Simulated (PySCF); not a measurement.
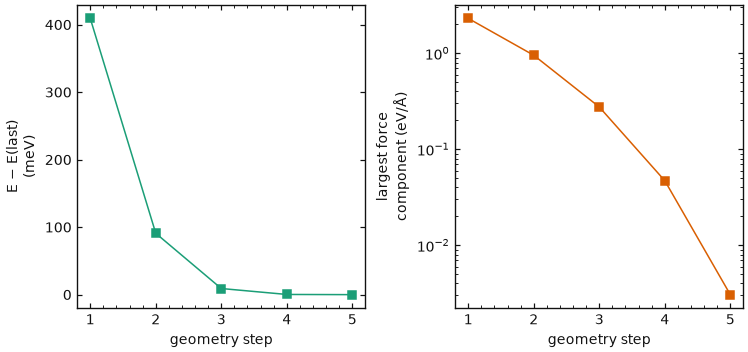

History of a geometry optimisation. ClZn2 molecule (charge +1); RKS-based PBE0, Cl def2-SVP, Zn def2-SVP; non-relativistic Hamiltonian; density fitting in PySCF. The start has point group D∞h, which is kept. A held symmetry can leave a saddle point.

The optimisation met its thresholds at geometry 5, counting the start as the first. The energy fell by about 410 meV from the first step to the last. The largest force component goes from about 2.3 eV/Å at the start to 3 × 10⁻³ eV/Å at the end.

Run time: the PySCF run behind this (3 atoms in its input) took 4 s (wall time) on 4 threads (processor not recorded).
